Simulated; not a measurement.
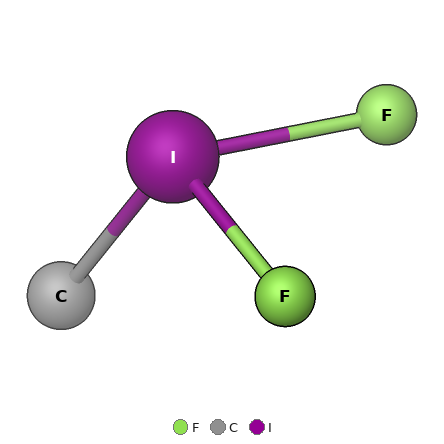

Distant atoms are faded towards the background colour. Charge +1, singlet. The computed structure is the end point of a PBE0-D4/def2-TZVP optimisation. No frequency run is at hand to confirm it as a minimum.

List the symmetry elements and name the point group.

Answer. It has 1 mirror plane, so the point group is Cs. The group has 2 operations. The geometry is achiral, and symmetry allows a dipole moment.

Run time: the PBE0-D4/def2-TZVP run behind this (4 atoms in its input) took 37 s of wall time on 2 threads of Intel Xeon Platinum 8259CL. The host was shared with other jobs. The program was a development build.
